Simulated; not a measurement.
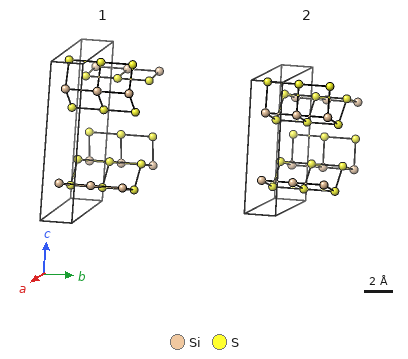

Two geometries of crystalline SiS₃ (a generated structure, set up in Pm) (coarse preliminary run), drawn at one scale. One is the start of a relaxation, the other its converged end. The picture is a ball-and-stick view of the cell of the calculation, repeated 1 × 3 × 1 with one cell outlined, seen slightly off an axis.

Theory: DFT PBE, scalar-relativistic, plane waves, PAW. Settings: plane-wave cutoff 420 eV; k-point mesh 4 × 8 × 2; occupations gaussian; smearing width 0.1 eV; no spin polarisation; cell and atoms relaxed; force threshold 0.04 eV/Å; at most 70 steps.

**Which one is relaxed?**

Structure 1 is the relaxed one. The energy falls by 67.9 meV per atom in 18 accepted moves (22 points after the start). Largest force component: 0.11 eV/Å at the start, 0.012 eV/Å at the end. Pressure: 0.23 GPa at the start and 0.00 GPa at the end. The line search rejected the trial steps at points 8, 13 of the run. The SCF was repeated twice at an unchanged geometry on a basis and grid sized afresh for the cell, which shifted the energy by 2.0 meV per atom at most. A Si atom moves most relative to the cell: 0.85 Å along +c. By element the largest moves are Si 0.85 Å, S 0.83 Å. Cell: a 6.221 → 6.310 Å (+1.4 %), b 2.464 → 2.513 Å (+2.0 %), c 9.893 → 11.789 Å (+19.2 %), β 98.6° → 106.0°. Volume +19.8 %. Near-neighbour distances that change, for instance: S–Si 2.726 → 4.878 Å, S–S 2.386 → 3.399 Å, S–Si 2.382 → 2.115 Å, S–Si 2.301 → 2.185 Å. Bond angles that change, for instance: S–Si–S 173.5° → 120.3°, S–Si–S 85.0° → 119.5°, S–Si–S 101.5° → 120.1°. The space group stays Pm (No. 6). Cost: 9.5 min on 1 thread of Intel(R) Xeon(R) Processor @ 2.50GHz (Skylake/Cascade Lake), with other jobs on the host, peak memory 0.46 GiB.

Limits of the set-up: layers or molecules are held without a dispersion correction, so their spacing is unreliable.
